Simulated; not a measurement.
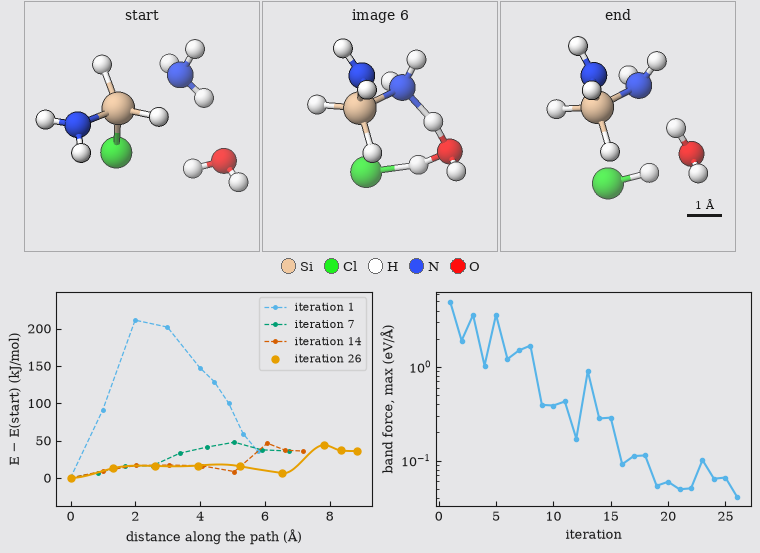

A nudged-elastic-band calculation for SiN2H9OCl. Images are numbered from 0 (start) to 8 (end). The plot follows the band through its iterations. The picture is a ball-and-stick view, seen at a tilt.

All numbers below come from RKS PBE0-D4/def2-mTZVP. Run with 7 movable images; climbing image; force threshold 0.05 eV/Å; iteration limit 60; starting path through a guess of the saddle point.

### Did the band converge, and can the barrier be trusted?

The run is converged, with reservations. The band converged in 26 iterations. The largest component of the band force went from 5 to 0.041 eV/Å. The climbing image converged on the top of the path. Its vibrational analysis gives one imaginary mode (457i cm⁻¹), as a transition state must have. The first iteration put the highest image at 211.2 kJ/mol. Forward barrier 44.0 kJ/mol, backward barrier 8.0 kJ/mol, with image 6 at the top; the reaction energy is +36.0 kJ/mol. The profile has 2 maxima (images 3, 6) with a dip at image 5 (+6.5 kJ/mol), so the process runs in steps.

Cost: 11 min on 4 threads of Arm Neoverse N1 (shared host), peak memory 0.34 GiB.
